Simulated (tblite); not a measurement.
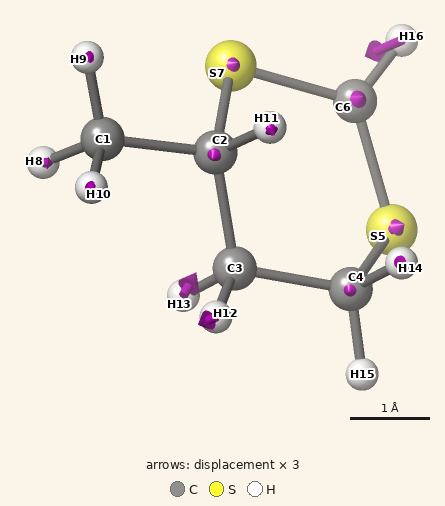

A relaxation of C₅H₉S₂ (multiplicity 2). The starting structure is drawn; purple arrows show the displacements, magnified 3 times. The two geometries are superimposed by the best rigid fit.

The picture is a ball-and-stick view, seen at a tilt.

Theory: GFN2-xTB geometry optimisation, gas phase in tblite. 

### What did the optimiser do to the structure, and how much energy did it gain?

The atom that moves furthest after the best rigid fit is H16 (0.25 Å). By element the largest moves are H 0.25 Å, C 0.09 Å, S 0.08 Å. Among the contacts that change: C2–S7 1.822 → 1.850 Å, C1–C2 1.544 → 1.519 Å, C4–S5 1.809 → 1.831 Å, C1–H8 1.101 → 1.088 Å. Bond angles that change, for instance: S5–C6–H16 117.5° → 112.5°, S7–C6–H16 116.9° → 112.4°, S7–C2–H11 108.4° → 105.8°. After 43 geometry steps the energy has fallen by 12.0 kJ/mol.

The GFN2-xTB geometry optimisation behind this (16 atoms in its input) took 0.22 s on one thread of Intel Xeon 6975P-C, with a peak memory of 0.18 GiB. The host was shared with other jobs, which can slow a run.
